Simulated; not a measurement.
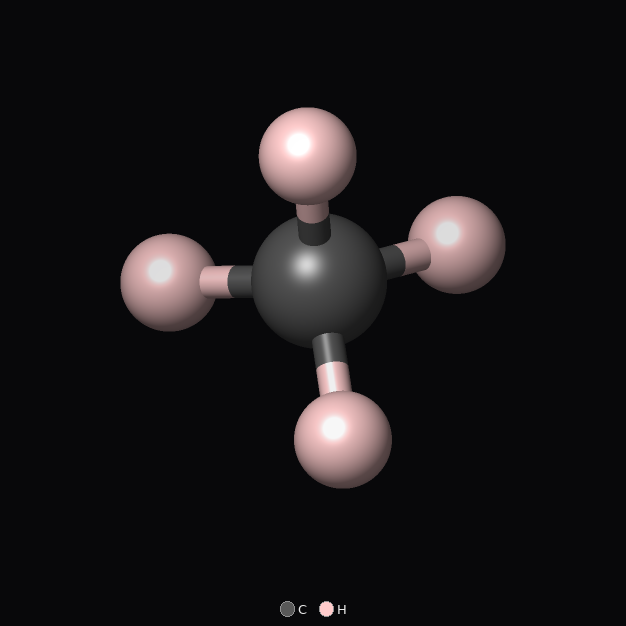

Rendered structure (ball-and-stick style).

The geometry was computed by an optimisation with PBE0-D4/def2-TZVP.

### What is the molecular formula?

CH4, 5 atoms: 1 carbon and 4 hydrogen.

### Which point group does it belong to?

Td.

### How many sets of symmetry-equivalent atoms are there?

2: 1 C, 4 H.

### Count the bonded pairs by element.

4 C–H. Sticks follow a distance rule.

Run time: the PBE0-D4/def2-TZVP relaxation behind this (5 atoms in its input) took 0.75 s of wall time on 4 threads of Arm Neoverse V1. The host was shared with other jobs. The program was a development build.
